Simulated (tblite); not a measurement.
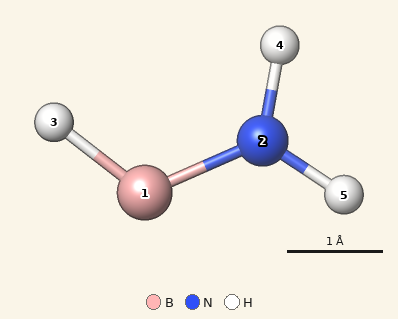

Figure 1. The structure as given in the input (ball-and-stick view, seen at a tilt; atoms are numbered from 1 in the order of the input). Bond lengths as drawn: B–H 1.21 Å, B–N 1.36 Å and H–N 1.02 to 1.03 Å.

**Geometry relaxation, with input and output: BNH3**

The run: geometry relaxation of BNH3, multiplicity 2, SMILES [BH]N. Method and program: GFN2-xTB geometry optimisation, gas phase (tblite 0.8.0).

Input
```
{"job": {"kind": "relax", "xc": "GFN2-xTB", "basis": "xTB"}, "charge": 0, "multiplicity": 2}
B     -0.664400     0.021800    -0.023000
N      0.694900    -0.019300    -0.020000
H     -1.208900     1.100400    -0.026100
H      1.290800     0.810400    -0.011500
H      1.222100    -0.899800     0.024800
```

The first line tells a small driver script what to run in tblite; the rest is the geometry in Å.

Command:
```bash
OMP_NUM_THREADS=1 python <driver script> task.json out
```

Output
```
step      E/eV     max force
  0    -152.44092    1.151
  1    -152.46275    0.697
  2    -152.46991    0.239
  3    -152.47235    0.143
  4    -152.47332    0.139
  5    -152.47472    0.086
  6    -152.47505    0.055
  7    -152.47529    0.058
  8    -152.47552    0.077
  9    -152.47578    0.065
 10    -152.47594    0.032
 11    -152.47600    0.021
 12    -152.47603    0.023
 13    -152.47606    0.023
 14    -152.47607    0.011
 15    -152.47608    0.005
```

Trajectory as extended XYZ (Å, eV, eV/Å), 16 frames, from step=0 to step=15
```
5
Properties=species:S:1:pos:R:3:forces:R:3 step=0 energy=-152.44092
B    -0.6644    0.0218   -0.0230   -0.7970   0.8300   0.0040
N     0.6949   -0.0193   -0.0200    0.7690  -0.5910   0.1090
H    -1.2089    1.1004   -0.0261    0.1790  -0.6500  -0.0240
H     1.2908    0.8104   -0.0115    0.0010  -0.3400  -0.0110
H     1.2221   -0.8998    0.0248   -0.1520   0.7510  -0.0780
5
Properties=species:S:1:pos:R:3:forces:R:3 step=1 energy=-152.46275
B    -0.6758    0.0336   -0.0230    0.3290   0.3080   0.0110
N     0.7058   -0.0277   -0.0184   -0.6600   0.2160   0.0540
H    -1.2064    1.0912   -0.0265    0.0110  -0.2430  -0.0240
H     1.2908    0.8055   -0.0117    0.0710  -0.2750  -0.0060
H     1.2200   -0.8891    0.0237    0.2490  -0.0050  -0.0350
5
Properties=species:S:1:pos:R:3:forces:R:3 step=2 energy=-152.46991
B    -0.6738    0.0399   -0.0228    0.0870   0.1040   0.0120
N     0.6996   -0.0266   -0.0174   -0.2200   0.0730   0.0590
H    -1.2057    1.0862   -0.0268   -0.0680  -0.0540  -0.0240
H     1.2917    0.8011   -0.0118    0.0740  -0.2040  -0.0070
H     1.2227   -0.8871    0.0230    0.1260   0.0820  -0.0400
5
Properties=species:S:1:pos:R:3:forces:R:3 step=3 energy=-152.47235
B    -0.6731    0.0446   -0.0225   -0.0560  -0.0420   0.0130
N     0.6952   -0.0259   -0.0157    0.0240  -0.0140   0.0540
H    -1.2069    1.0831   -0.0275   -0.1180   0.0770  -0.0240
H     1.2936    0.7951   -0.0120    0.0950  -0.0900  -0.0060
H     1.2257   -0.8834    0.0219    0.0550   0.0700  -0.0370
5
Properties=species:S:1:pos:R:3:forces:R:3 step=4 energy=-152.47332
B    -0.6736    0.0457   -0.0222   -0.0830  -0.0510   0.0140
N     0.6938   -0.0259   -0.0142    0.0720  -0.0290   0.0470
H    -1.2092    1.0832   -0.0281   -0.1120   0.0790  -0.0220
H     1.2958    0.7915   -0.0121    0.0920  -0.0340  -0.0050
H     1.2277   -0.8811    0.0209    0.0310   0.0360  -0.0330
5
Properties=species:S:1:pos:R:3:forces:R:3 step=5 energy=-152.47472
B    -0.6760    0.0468   -0.0213   -0.0520  -0.0130   0.0140
N     0.6921   -0.0260   -0.0105    0.0790  -0.0210   0.0270
H    -1.2159    1.0848   -0.0298   -0.0700   0.0260  -0.0180
H     1.3020    0.7848   -0.0125    0.0560   0.0450  -0.0020
H     1.2323   -0.8769    0.0183   -0.0130  -0.0370  -0.0220
5
Properties=species:S:1:pos:R:3:forces:R:3 step=6 energy=-152.47505
B    -0.6771    0.0468   -0.0208   -0.0010   0.0170   0.0140
N     0.6924   -0.0261   -0.0090    0.0430  -0.0010   0.0190
H    -1.2189    1.0858   -0.0306   -0.0460  -0.0100  -0.0160
H     1.3047    0.7836   -0.0127    0.0290   0.0390   0.0000
H     1.2335   -0.8766    0.0172   -0.0260  -0.0450  -0.0180
5
Properties=species:S:1:pos:R:3:forces:R:3 step=7 energy=-152.47529
B    -0.6775    0.0471   -0.0202    0.0440   0.0350   0.0140
N     0.6932   -0.0260   -0.0077    0.0080   0.0170   0.0120
H    -1.2217    1.0861   -0.0313   -0.0260  -0.0340  -0.0130
H     1.3068    0.7836   -0.0127    0.0080   0.0160   0.0010
H     1.2336   -0.8773    0.0162   -0.0330  -0.0330  -0.0140
5
Properties=species:S:1:pos:R:3:forces:R:3 step=8 energy=-152.47552
B    -0.6771    0.0480   -0.0193    0.0670   0.0370   0.0120
N     0.6944   -0.0257   -0.0063   -0.0170   0.0280   0.0050
H    -1.2249    1.0859   -0.0324   -0.0090  -0.0450  -0.0100
H     1.3090    0.7839   -0.0128   -0.0050  -0.0080   0.0030
H     1.2331   -0.8786    0.0150   -0.0370  -0.0130  -0.0100
5
Properties=species:S:1:pos:R:3:forces:R:3 step=9 energy=-152.47578
B    -0.6757    0.0500   -0.0180    0.0610   0.0220   0.0090
N     0.6960   -0.0249   -0.0043   -0.0290   0.0310  -0.0050
H    -1.2292    1.0846   -0.0339    0.0080  -0.0400  -0.0050
H     1.3118    0.7843   -0.0128   -0.0070  -0.0260   0.0040
H     1.2314   -0.8804    0.0132   -0.0340   0.0120  -0.0030
5
Properties=species:S:1:pos:R:3:forces:R:3 step=10 energy=-152.47594
B    -0.6740    0.0516   -0.0169    0.0260   0.0000   0.0060
N     0.6970   -0.0240   -0.0031   -0.0190   0.0230  -0.0100
H    -1.2319    1.0831   -0.0349    0.0120  -0.0230  -0.0020
H     1.3137    0.7841   -0.0127    0.0050  -0.0210   0.0050
H     1.2297   -0.8813    0.0119   -0.0250   0.0200   0.0010
5
Properties=species:S:1:pos:R:3:forces:R:3 step=11 energy=-152.47600
B    -0.6731    0.0522   -0.0164   -0.0040  -0.0130   0.0040
N     0.6972   -0.0234   -0.0029   -0.0060   0.0130  -0.0110
H    -1.2326    1.0821   -0.0354    0.0080  -0.0070  -0.0010
H     1.3144    0.7838   -0.0126    0.0160  -0.0070   0.0040
H     1.2285   -0.8812    0.0115   -0.0150   0.0140   0.0030
5
Properties=species:S:1:pos:R:3:forces:R:3 step=12 energy=-152.47603
B    -0.6728    0.0522   -0.0162   -0.0170  -0.0150   0.0030
N     0.6971   -0.0229   -0.0031    0.0030   0.0060  -0.0090
H    -1.2325    1.0816   -0.0355    0.0040   0.0000   0.0000
H     1.3149    0.7835   -0.0125    0.0190   0.0030   0.0030
H     1.2278   -0.8809    0.0114   -0.0090   0.0060   0.0030
5
Properties=species:S:1:pos:R:3:forces:R:3 step=13 energy=-152.47606
B    -0.6728    0.0519   -0.0159   -0.0200  -0.0110   0.0010
N     0.6970   -0.0223   -0.0034    0.0070   0.0000  -0.0070
H    -1.2325    1.0810   -0.0356   -0.0010   0.0040   0.0000
H     1.3158    0.7833   -0.0123    0.0160   0.0090   0.0020
H     1.2270   -0.8805    0.0114   -0.0020  -0.0020   0.0030
5
Properties=species:S:1:pos:R:3:forces:R:3 step=14 energy=-152.47607
B    -0.6730    0.0515   -0.0156   -0.0110  -0.0030   0.0000
N     0.6969   -0.0217   -0.0038    0.0050  -0.0030  -0.0050
H    -1.2326    1.0807   -0.0358   -0.0040   0.0030   0.0010
H     1.3168    0.7833   -0.0121    0.0070   0.0060   0.0010
H     1.2263   -0.8803    0.0114    0.0020  -0.0040   0.0030
5
Properties=species:S:1:pos:R:3:forces:R:3 step=15 energy=-152.47608
B    -0.6732    0.0514   -0.0155   -0.0020   0.0010  -0.0010
N     0.6970   -0.0216   -0.0039    0.0020  -0.0010  -0.0040
H    -1.2327    1.0807   -0.0358   -0.0030   0.0010   0.0010
H     1.3172    0.7834   -0.0120    0.0010   0.0010   0.0010
H     1.2262   -0.8803    0.0114    0.0020  -0.0020   0.0020
```

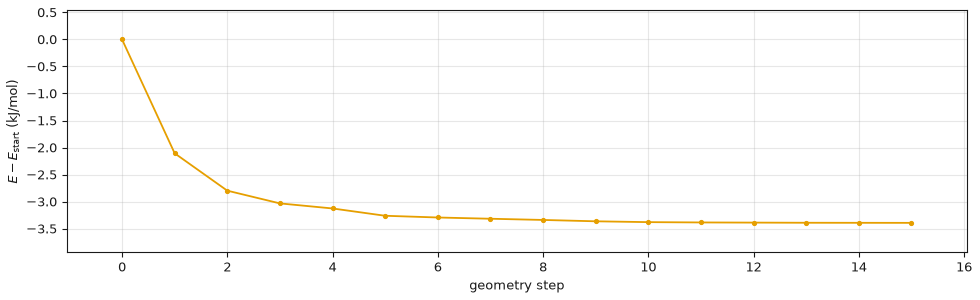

Figure 2. Progress of the relaxation, step by step (steps are counted from 0).

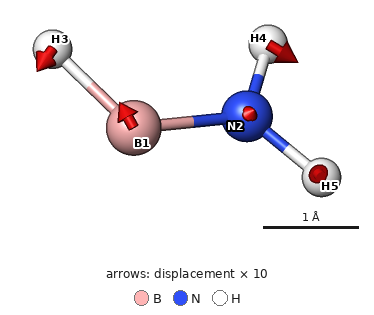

Figure 3. The starting structure with the displacements as red arrows, magnified 10 times (ball-and-stick view, seen at a tilt). The two geometries are laid on each other by the best rigid fit. The atom that moves furthest after the best rigid fit is H4 (0.038 Å). By element the largest moves are H 0.038 Å, B 0.032 Å, N 0.016 Å. Among the contacts that change: B1–H3 1.208 → 1.172 Å, N2–H5 1.027 → 1.009 Å, B1–N2 1.360 → 1.372 Å, N2–H4 1.022 → 1.016 Å. Among the angles that change: N2–B1–H3 118.5° → 121.6°, H4–N2–H5 113.4° → 110.7°, B1–N2–H5 122.6° → 124.7°. Over 15 geometry steps the energy falls by 3.39 kJ/mol. Largest force component: 0.83 eV/Å at the start, 0.004 eV/Å at the end. (Atoms are counted from 1 in the order of the input.)

Key numbers

```tsv
quantity	value
outcome	converged
total energy	−152.4761 eV
hardware	1 CPU thread, shared host
peak memory	0.38 GiB
```

Cost: the GFN2-xTB geometry optimisation behind this (5 atoms in its input) took 0.03 s on one thread of Intel Xeon Platinum 8581C. The machine was shared with other jobs.
